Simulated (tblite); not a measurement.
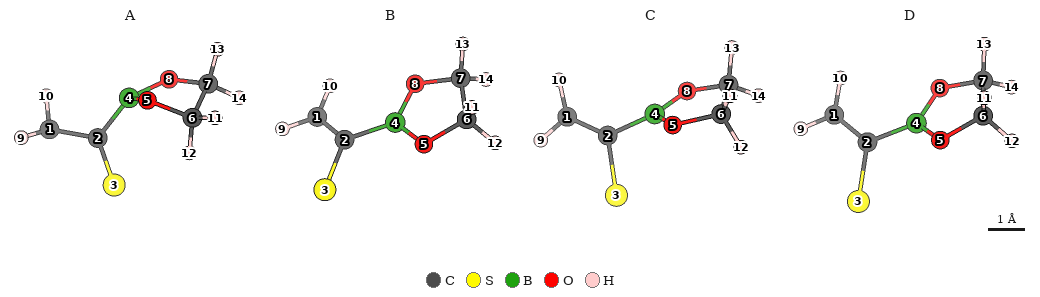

4 geometries from one relaxation of C4H6BO2S (multiplicity 2), in shuffled order. The picture is a ball-and-stick view, seen at a tilt.

Level of theory: GFN2-xTB geometry optimisation, gas phase (tblite 0.8.0). 

### Put them in the order of the run, from the start to the converged end.

A, C, D, B. They are steps 0, 30, 102, 128, at +401.5 kJ/mol, +15.0 kJ/mol, +1.65 kJ/mol relative to the last. The energy falls by 401.5 kJ/mol in 128 geometry steps. The atom that moves furthest after the best rigid fit is S3 (1.81 Å). Largest moves by element: S 1.81 Å, O 1.40 Å, H 1.34 Å, B 0.73 Å, C 0.48 Å. Some distances before and after: C2–S3 1.422 → 1.727 Å, C1–C2 1.499 → 1.344 Å, B4–O5 1.470 → 1.359 Å, C6–C7 1.508 → 1.548 Å. Bond angles that change, for instance: O5–B4–O8 102.6° → 112.8°, B4–O5–C6 99.5° → 109.0°, C2–C1–H9 114.7° → 121.9°. The run took 0.74 s on 1 thread of Arm Neoverse V2 (shared host).
